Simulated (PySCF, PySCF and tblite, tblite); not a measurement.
# C10H12: a path driven as a shift of bonds, and NMR exchange, part 2 of 3

PySCF and tblite. Atoms count from 0.

### 9 Shieldings, saddle of leg 1: PBE0/pcSseg-1

What the job is given:

```
{"job": {"kind": "nmr", "xc": "PBE0", "basis": "pcSseg-1", "pop": false}, "charge": 0, "multiplicity": 1}
C      2.174063     0.516062     1.223158
C      1.208240     1.469360     0.817304
C      0.116712     1.096509     0.058307
C     -0.231302    -0.245896    -0.080484
C     -1.616143    -0.648929    -0.405748
C     -2.807725     0.178517     0.007327
C     -2.423239     0.105716    -1.431711
C      0.714503    -1.238259     0.293288
C      2.026873    -1.156127    -0.405226
C      2.814835    -0.222033     0.099199
H      2.834182     0.813861     2.034435
H      1.228136     2.469801     1.229889
H     -0.586825     1.860311    -0.239556
H     -1.761599    -1.723253    -0.392186
H     -3.695127    -0.344177     0.331192
H     -2.623390     1.095529     0.545348
H     -1.970351     0.972214    -1.888544
H     -3.044016    -0.464678    -2.106198
H      1.298123    -0.567511     1.388549
H      0.319990    -2.243297     0.432378
H      2.233288    -1.786684    -1.253940
H      3.790772     0.062964    -0.256781
```

Standard output:

```text
coarse grid: 18304 points
cycle   1  E = -387.5183102475  dE =  1.807e+00  |g| = 4.278e-01  |ddm| = 4.370e+00
cycle   2  E = -387.5184079915  dE = -9.774e-05  |g| = 4.503e-01  |ddm| = 9.479e-01
cycle   3  E = -387.5710863507  dE = -5.268e-02  |g| = 3.688e-02  |ddm| = 5.053e-01
cycle   4  E = -387.5713214810  dE = -2.351e-04  |g| = 1.698e-02  |ddm| = 7.385e-02
cycle   5  E = -387.5713652185  dE = -4.374e-05  |g| = 1.055e-02  |ddm| = 2.998e-02
cycle   6  E = -387.5713925240  dE = -2.731e-05  |g| = 2.672e-03  |ddm| = 1.310e-02
cycle   7  E = -387.5713943624  dE = -1.838e-06  |g| = 5.419e-04  |ddm| = 2.934e-03
final grid: 176544 points
cycle   8  E = -387.6332084800  dE = -6.439e-05  |g| = 9.083e-03  |ddm| = 5.301e-02
cycle   9  E = -387.6332029758  dE =  5.504e-06  |g| = 1.031e-02  |ddm| = 2.003e-02
cycle  10  E = -387.6332305041  dE = -2.753e-05  |g| = 1.196e-03  |ddm| = 1.130e-02
cycle  11  E = -387.6332308268  dE = -3.227e-07  |g| = 4.740e-04  |ddm| = 1.846e-03
cycle  12  E = -387.6332308861  dE = -5.932e-08  |g| = 7.806e-05  |ddm| = 6.218e-04
cycle  13  E = -387.6332308872  dE = -1.087e-09  |g| = 4.180e-05  |ddm| = 1.286e-04
cycle  14  E = -387.6332308876  dE = -4.264e-10  |g| = 1.092e-05  |ddm| = 5.315e-05
converged SCF energy = -387.6332308876

GIAO shielding tensors (ppm)
atom      isotropic    diamagn.    paramagn.     s11        s22        s33       span
  0 C       82.531     255.872    -173.341     25.908     62.244    159.441    133.533
  1 C       34.706     253.691    -218.985    -66.080      3.656    166.540    232.620
  2 C       58.540     253.241    -194.701    -50.154     53.357    172.416    222.570
  3 C       19.167     256.204    -237.037    -69.471    -34.374    161.347    230.817
  4 C      165.430     243.337     -77.907    131.501    143.393    221.396     89.896
  5 C      170.012     253.977     -83.965    132.842    172.760    204.435     71.592
  6 C      172.667     253.819     -81.152    140.528    174.238    203.234     62.706
  7 C       75.476     247.204    -171.728     16.485     67.667    142.277    125.791
  8 C       54.517     254.664    -200.147    -31.963     63.758    131.756    163.719
  9 C       52.323     256.493    -204.170    -34.253     63.431    127.790    162.043
 10 H       25.699      31.429      -5.730     22.431     25.051     29.615      7.184
 11 H       24.131      31.031      -6.900     20.321     25.118     26.952      6.631
 12 H       25.125      33.645      -8.520     20.557     23.167     31.651     11.094
 13 H       29.867      32.316      -2.448     21.790     29.674     38.138     16.348
 14 H       30.766      29.945       0.821     24.619     26.603     41.075     16.456
 15 H       31.136      31.860      -0.724     25.061     29.914     38.433     13.372
 16 H       30.867      31.613      -0.745     25.260     29.386     37.956     12.695
 17 H       30.537      29.883       0.654     24.600     26.269     40.742     16.142
 18 H       25.988      23.825       2.163     15.929     27.163     34.873     18.944
 19 H       25.368      32.451      -7.084     21.958     27.007     27.138      5.180
 20 H       26.607      30.824      -4.218     23.143     27.073     29.605      6.462
 21 H       26.566      31.011      -4.445     23.513     26.195     29.991      6.478
```

It took 42 s on 1 thread of Arm Neoverse V1, shared host; peak memory 1.1 GiB.

Key values: HOMO -6.34 eV, LUMO -0.75 eV; dipole 1.15 D.

### 10 Shieldings, end: PBE0/pcSseg-1

What the job is given:

```
{"job": {"kind": "nmr", "xc": "PBE0", "basis": "pcSseg-1", "pop": false}, "charge": 0, "multiplicity": 1}
C      2.000307     0.524404     1.622859
C      1.170141     1.463231     0.808577
C      0.122681     1.034634     0.098055
C     -0.243708    -0.351238    -0.083310
C     -1.674716    -0.687165    -0.271589
C     -2.751885     0.141552     0.376382
C     -2.597472     0.162689    -1.108172
C      0.684026    -1.333431    -0.214532
C      2.106455    -1.153009    -0.179756
C      2.744588    -0.268884     0.596034
H      2.673826     1.055611     2.292393
H      1.446406     2.508527     0.800098
H     -0.493215     1.765678    -0.408336
H     -1.856384    -1.755109    -0.318967
H     -3.602913    -0.369275     0.800815
H     -2.443449     1.012396     0.935023
H     -2.199438     1.048981    -1.577514
H     -3.336018    -0.345549    -1.709913
H      1.350886    -0.138252     2.202878
H      0.339049    -2.321114    -0.498183
H      2.680111    -1.790592    -0.840799
H      3.808674    -0.109727     0.496942
```

Standard output:

```text
coarse grid: 18304 points
cycle   1  E = -387.5746392770  dE =  1.707e+00  |g| = 4.324e-01  |ddm| = 4.413e+00
cycle   2  E = -387.5750077562  dE = -3.685e-04  |g| = 4.517e-01  |ddm| = 9.802e-01
cycle   3  E = -387.6285704011  dE = -5.356e-02  |g| = 4.814e-02  |ddm| = 5.398e-01
cycle   4  E = -387.6286841964  dE = -1.138e-04  |g| = 4.145e-02  |ddm| = 9.011e-02
cycle   5  E = -387.6291253367  dE = -4.411e-04  |g| = 9.685e-03  |ddm| = 4.693e-02
cycle   6  E = -387.6291494411  dE = -2.410e-05  |g| = 1.524e-03  |ddm| = 1.145e-02
cycle   7  E = -387.6291499862  dE = -5.451e-07  |g| = 5.127e-04  |ddm| = 2.051e-03
final grid: 176544 points
cycle   8  E = -387.6908687584  dE = -7.615e-05  |g| = 9.356e-03  |ddm| = 6.116e-02
cycle   9  E = -387.6908642896  dE =  4.469e-06  |g| = 1.038e-02  |ddm| = 2.088e-02
cycle  10  E = -387.6908922127  dE = -2.792e-05  |g| = 1.122e-03  |ddm| = 1.172e-02
cycle  11  E = -387.6908924646  dE = -2.520e-07  |g| = 5.519e-04  |ddm| = 1.737e-03
cycle  12  E = -387.6908925448  dE = -8.013e-08  |g| = 7.071e-05  |ddm| = 5.990e-04
cycle  13  E = -387.6908925457  dE = -9.487e-10  |g| = 3.441e-05  |ddm| = 1.080e-04
cycle  14  E = -387.6908925460  dE = -2.780e-10  |g| = 4.302e-06  |ddm| = 3.502e-05
converged SCF energy = -387.6908925460

GIAO shielding tensors (ppm)
atom      isotropic    diamagn.    paramagn.     s11        s22        s33       span
  0 C      154.450     250.822     -96.372    133.819    162.953    166.577     32.758
  1 C       62.516     256.028    -193.512    -18.691     44.339    161.900    180.591
  2 C       61.379     255.023    -193.643    -47.190     66.166    165.162    212.353
  3 C       34.179     255.362    -221.183    -68.246     13.167    157.617    225.863
  4 C      164.973     243.239     -78.266    131.329    143.314    220.277     88.948
  5 C      174.278     253.647     -79.369    140.388    174.676    207.770     67.382
  6 C      177.145     254.688     -77.542    149.471    175.855    206.110     56.639
  7 C       52.963     252.226    -199.263    -56.098     65.035    149.953    206.052
  8 C       54.469     253.123    -198.653    -55.949     60.006    159.351    215.301
  9 C       65.685     257.366    -191.681    -13.326     47.209    163.173    176.499
 10 H       28.747      30.490      -1.743     23.418     27.134     35.689     12.271
 11 H       26.261      32.182      -5.920     21.175     26.959     30.650      9.475
 12 H       25.930      33.719      -7.788     21.238     24.375     32.179     10.941
 13 H       30.150      32.366      -2.216     22.653     29.224     38.573     15.920
 14 H       30.808      29.940       0.868     24.779     26.658     40.986     16.207
 15 H       31.285      31.629      -0.344     24.925     30.171     38.759     13.835
 16 H       30.899      32.064      -1.165     24.808     29.590     38.300     13.492
 17 H       30.909      30.234       0.675     24.976     26.413     41.340     16.365
 18 H       30.518      30.824      -0.306     25.620     27.504     38.431     12.810
 19 H       24.644      33.037      -8.393     21.007     23.923     29.001      7.994
 20 H       25.188      29.349      -4.161     22.007     26.031     27.527      5.520
 21 H       26.344      30.144      -3.800     21.640     26.761     30.632      8.992
```

It took 42 s on 1 thread of Arm Neoverse V1, shared host; peak memory 1.1 GiB.

Key values: HOMO -6.18 eV, LUMO -0.61 eV; dipole 0.34 D.

### 11 Kinetics and line shapes

What the job is given:

```
{"job": {"smiles": "C1=CC=C(C2CC2)CC=C1", "charge": 0, "mult": 1, "motion": "shift", "what": "shift on cycloheptatriene", "atoms": [18, 7, 0], "drives": [{"terms": [["d", [18, 7], 1], ["d", [18, 0], -1]], "neg": true, "n": 14}], "study": "path", "level": {"kind": "nmr", "xc": "PBE0", "basis": "pcSseg-1"}, "fields": [100, 500, 900], "first": 3, "seed": 447, "kind": "path"}, "charge": 0, "multiplicity": 1}
C      2.465004     0.951916     0.911601
C      1.266559     1.496206     1.224686
C      0.000258     1.046098     0.731375
C     -0.319420    -0.235013     0.462380
C     -1.556990    -0.643419    -0.229645
C     -2.845930     0.122505    -0.060974
C     -2.121117     0.179729    -1.362085
C      0.631307    -1.317476     0.888498
C      1.776545    -1.188645    -0.061801
C      2.640470    -0.170771     0.037255
H      3.363983     1.469472     1.222146
H      1.257919     2.431043     1.772589
H     -0.726991     1.826873     0.550092
H     -1.663268    -1.717287    -0.330449
H     -3.762991    -0.444526    -0.004861
H     -2.836293     0.993370     0.575573
H     -1.602023     1.090123    -1.620052
H     -2.538900    -0.340970    -2.210504
H      0.972801    -1.126469     1.909791
H      0.172339    -2.303510     0.837549
H      1.892724    -1.943284    -0.826421
H      3.523602    -0.156580    -0.588839
```

Standard output:

```text
stationary points (kcal/mol above the start)
  n  kind          group   xTB      DFT    lowest mode
  0  minimum      C1       0.00     0.00      49.1
  1  saddle       C1      31.25    36.78   -1429.1
  2  minimum      C1       0.91     0.52      61.7

GFN2-xTB energies: T/K, barrier G, reaction G (kcal/mol), k forward, k back (1/s)
 150.00    28.31     0.89   1.74e-29   3.44e-28
 200.00    28.39     0.89   3.91e-19   3.72e-18
 250.00    28.49     0.90   6.44e-13   3.92e-12
 298.15    28.60     0.89   6.76e-09   3.06e-08
 350.00    28.72     0.89   8.46e-06   3.04e-05
 400.00    28.85     0.88    0.00144    0.00436
 500.00    29.12     0.86       1.95       4.64

PBE0/pcSseg-1 + D3(BJ) energies: T/K, barrier G, reaction G (kcal/mol), k forward, k back (1/s)
 150.00    33.84     0.49   1.54e-37    8.1e-37
 200.00    33.92     0.50   3.57e-25   1.26e-24
 250.00    34.02     0.50   9.49e-18   2.61e-17
 298.15    34.13     0.50      6e-13    1.4e-12
 350.00    34.25     0.50   2.99e-09    6.1e-09
 400.00    34.38     0.49   1.37e-06   2.54e-06
 500.00    34.65     0.47    0.00747      0.012
```

Barriers by level (kcal/mol; entropies in cal/(mol K)). Zero-point and thermal terms come from xTB in every row. ΔG‡ leaves symmetry out; the rate counts one path; effective ΔG‡, where given, is the barrier that would give that rate by Eyring's equation alone:

| level | ΔE‡ | with zero-point | ΔH‡ | ΔS‡ | ΔG‡ (298 K) | ΔE of reaction | k at 298 K (1/s) | effective ΔG‡ |
| --- | --- | --- | --- | --- | --- | --- | --- | --- |
| GFN2-xTB | 31.25 | 28.20 | 27.81 | -2.6 | 28.60 | 0.91 | 6.8e-09 | 28.60 |
| PBE0/pcSseg-1 + D3(BJ) | 36.78 | 33.73 | 33.34 | -2.6 | 34.13 | 0.52 | 6e-13 | 34.13 |

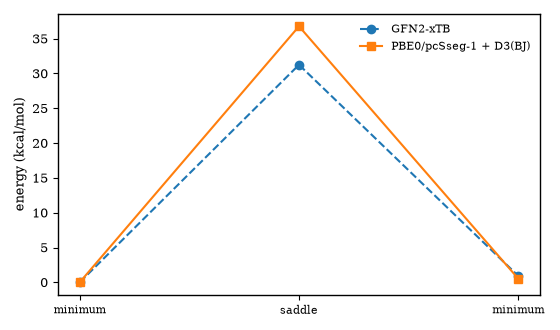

The xTB stationary points, at both levels.

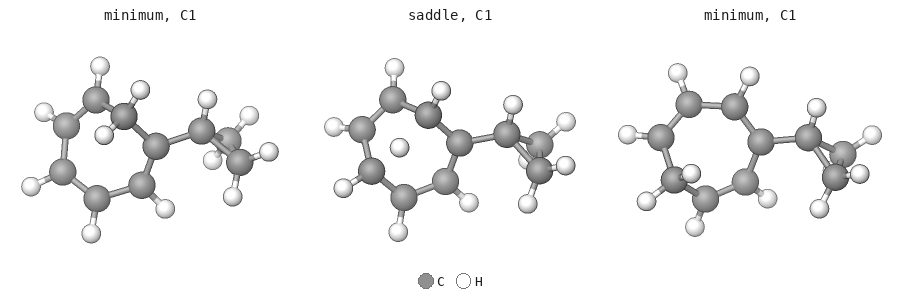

The stationary points in order.

Sites that the driver pairs across this motion, and where their lines would merge (no couplings; faster rotations or exchange between molecules can average them sooner):

| nucleus | sites: shielding (ppm) | proton frequency (MHz) | spread (Hz) | coalescence (K) | lines at 298 K |
| --- | --- | --- | --- | --- | --- |
| ¹³C | C0: 53.1; C0 (end): 154.4 | 900 | 22933 | above 800 | – |
| ¹³C | C7: 145.7; C7 (end): 53.0 | 900 | 20990 | above 800 | – |
| ¹H | H19: 28.54; H19 (end): 24.64 | 900 | 3506 | above 800 | – |
| ¹H | H10: 24.87; H10 (end): 28.75 | 900 | 3490 | above 800 | – |
| ¹³C | C1: 49.8; C1 (end): 62.5 | 900 | 2870 | above 800 | – |
| ¹³C | C8: 65.4; C8 (end): 54.5 | 900 | 2483 | above 800 | – |
| ¹³C | C9: 55.3; C9 (end): 65.7 | 900 | 2359 | above 800 | – |
| ¹³C | C6: 167.9; C6 (end): 177.1 | 900 | 2096 | 800 | – |

Rows that set an atom against itself at the end compare its shielding in the two forms.

### 12 Shieldings, start: PBE0/pcseg-1

What the job is given:

```
{"job": {"kind": "nmr", "xc": "PBE0", "basis": "pcseg-1", "pop": false}, "charge": 0, "multiplicity": 1}
C      2.465004     0.951916     0.911601
C      1.266559     1.496206     1.224686
C      0.000258     1.046098     0.731375
C     -0.319420    -0.235013     0.462380
C     -1.556990    -0.643419    -0.229645
C     -2.845930     0.122505    -0.060974
C     -2.121117     0.179729    -1.362085
C      0.631307    -1.317476     0.888498
C      1.776545    -1.188645    -0.061801
C      2.640470    -0.170771     0.037255
H      3.363983     1.469472     1.222146
H      1.257919     2.431043     1.772589
H     -0.726991     1.826873     0.550092
H     -1.663268    -1.717287    -0.330449
H     -3.762991    -0.444526    -0.004861
H     -2.836293     0.993370     0.575573
H     -1.602023     1.090123    -1.620052
H     -2.538900    -0.340970    -2.210504
H      0.972801    -1.126469     1.909791
H      0.172339    -2.303510     0.837549
H      1.892724    -1.943284    -0.826421
H      3.523602    -0.156580    -0.588839
```

Standard output:

```text
coarse grid: 18304 points
cycle   1  E = -387.5523284333  dE =  1.715e+00  |g| = 3.952e-01  |ddm| = 4.938e+00
cycle   2  E = -387.5520022128  dE =  3.262e-04  |g| = 4.164e-01  |ddm| = 9.879e-01
cycle   3  E = -387.5979809041  dE = -4.598e-02  |g| = 5.644e-02  |ddm| = 5.374e-01
cycle   4  E = -387.5981380959  dE = -1.572e-04  |g| = 5.047e-02  |ddm| = 1.224e-01
cycle   5  E = -387.5988358930  dE = -6.978e-04  |g| = 6.054e-03  |ddm| = 6.532e-02
cycle   6  E = -387.5988450302  dE = -9.137e-06  |g| = 1.398e-03  |ddm| = 1.114e-02
final grid: 176544 points
cycle   7  E = -387.6619174755  dE = -6.929e-05  |g| = 9.399e-03  |ddm| = 5.773e-02
cycle   8  E = -387.6619120976  dE =  5.378e-06  |g| = 1.055e-02  |ddm| = 2.333e-02
cycle   9  E = -387.6619418442  dE = -2.975e-05  |g| = 1.395e-03  |ddm| = 1.372e-02
cycle  10  E = -387.6619423103  dE = -4.661e-07  |g| = 5.467e-04  |ddm| = 2.313e-03
cycle  11  E = -387.6619423908  dE = -8.046e-08  |g| = 8.254e-05  |ddm| = 7.209e-04
cycle  12  E = -387.6619423919  dE = -1.078e-09  |g| = 5.170e-05  |ddm| = 1.602e-04
cycle  13  E = -387.6619423926  dE = -7.049e-10  |g| = 9.830e-06  |ddm| = 7.045e-05
converged SCF energy = -387.6619423926

GIAO shielding tensors (ppm)
atom      isotropic    diamagn.    paramagn.     s11        s22        s33       span
  0 C       63.820     255.390    -191.569    -42.132     60.231    173.362    215.494
  1 C       60.582     254.258    -193.676    -48.594     55.854    174.488    223.082
  2 C       79.814     257.354    -177.540    -16.642     81.587    174.497    191.139
  3 C       51.925     258.250    -206.325    -49.573     42.541    162.808    212.382
  4 C      174.650     244.984     -70.335    141.870    152.837    229.241     87.371
  5 C      179.985     255.761     -75.776    148.939    181.301    209.716     60.777
  6 C      176.487     250.917     -74.430    138.519    180.948    209.993     71.474
  7 C      154.486     246.013     -91.526    135.612    152.077    175.769     40.157
  8 C       76.102     257.252    -181.150      0.400     49.725    178.182    177.781
  9 C       66.472     254.674    -188.202    -39.438     68.802    170.052    209.489
 10 H       25.062      28.903      -3.841     21.992     25.701     27.494      5.502
 11 H       24.902      30.035      -5.133     21.502     25.747     27.456      5.953
 12 H       26.154      34.847      -8.693     21.642     24.583     32.239     10.597
 13 H       30.646      33.141      -2.494     22.763     30.531     38.644     15.881
 14 H       30.813      30.730       0.083     24.785     26.654     40.998     16.213
 15 H       31.005      32.507      -1.501     25.177     29.558     38.281     13.104
 16 H       31.534      31.858      -0.324     26.321     30.429     37.853     11.532
 17 H       30.953      30.559       0.394     25.263     26.520     41.075     15.812
 18 H       30.409      30.769      -0.360     25.610     26.691     38.926     13.316
 19 H       28.674      32.188      -3.514     23.625     28.618     33.780     10.155
 20 H       26.454      31.935      -5.481     21.469     27.837     30.057      8.589
 21 H       25.398      29.906      -4.508     22.447     25.525     28.222      5.775
```

It took 32 s on 1 thread of Arm Neoverse V1, shared host; peak memory 1.1 GiB.

In short: HOMO -6.11 eV, LUMO -0.72 eV; dipole 1.08 D.

### 13 Single-point energy, saddle of leg 1: PBE0/pcseg-1

What the job is given:

```
{"job": {"kind": "sp", "xc": "PBE0", "basis": "pcseg-1", "pop": false}, "charge": 0, "multiplicity": 1}
C      2.174063     0.516062     1.223158
C      1.208240     1.469360     0.817304
C      0.116712     1.096509     0.058307
C     -0.231302    -0.245896    -0.080484
C     -1.616143    -0.648929    -0.405748
C     -2.807725     0.178517     0.007327
C     -2.423239     0.105716    -1.431711
C      0.714503    -1.238259     0.293288
C      2.026873    -1.156127    -0.405226
C      2.814835    -0.222033     0.099199
H      2.834182     0.813861     2.034435
H      1.228136     2.469801     1.229889
H     -0.586825     1.860311    -0.239556
H     -1.761599    -1.723253    -0.392186
H     -3.695127    -0.344177     0.331192
H     -2.623390     1.095529     0.545348
H     -1.970351     0.972214    -1.888544
H     -3.044016    -0.464678    -2.106198
H      1.298123    -0.567511     1.388549
H      0.319990    -2.243297     0.432378
H      2.233288    -1.786684    -1.253940
H      3.790772     0.062964    -0.256781
```

Standard output:

```text
coarse grid: 18304 points
cycle   1  E = -387.4971500852  dE =  1.812e+00  |g| = 3.849e-01  |ddm| = 4.906e+00
cycle   2  E = -387.4988598071  dE = -1.710e-03  |g| = 3.968e-01  |ddm| = 9.345e-01
cycle   3  E = -387.5408484438  dE = -4.199e-02  |g| = 3.452e-02  |ddm| = 5.021e-01
cycle   4  E = -387.5410633655  dE = -2.149e-04  |g| = 1.691e-02  |ddm| = 7.921e-02
cycle   5  E = -387.5411148941  dE = -5.153e-05  |g| = 9.293e-03  |ddm| = 3.230e-02
cycle   6  E = -387.5411361581  dE = -2.126e-05  |g| = 2.509e-03  |ddm| = 1.375e-02
cycle   7  E = -387.5411378187  dE = -1.661e-06  |g| = 4.754e-04  |ddm| = 3.151e-03
final grid: 176544 points
cycle   8  E = -387.6032510154  dE = -5.779e-05  |g| = 8.794e-03  |ddm| = 5.301e-02
cycle   9  E = -387.6032459305  dE =  5.085e-06  |g| = 9.953e-03  |ddm| = 2.151e-02
cycle  10  E = -387.6032724428  dE = -2.651e-05  |g| = 1.118e-03  |ddm| = 1.236e-02
cycle  11  E = -387.6032727358  dE = -2.930e-07  |g| = 4.270e-04  |ddm| = 1.983e-03
cycle  12  E = -387.6032727850  dE = -4.912e-08  |g| = 6.829e-05  |ddm| = 6.619e-04
cycle  13  E = -387.6032727858  dE = -8.639e-10  |g| = 3.762e-05  |ddm| = 1.322e-04
cycle  14  E = -387.6032727862  dE = -3.470e-10  |g| = 1.059e-05  |ddm| = 5.578e-05
converged SCF energy = -387.6032727862
```

It took 16 s on 1 thread of Arm Neoverse V1, shared host; peak memory 0.71 GiB.

In short: HOMO -6.37 eV, LUMO -0.78 eV; dipole 1.16 D.

[end of part 2 of 3]
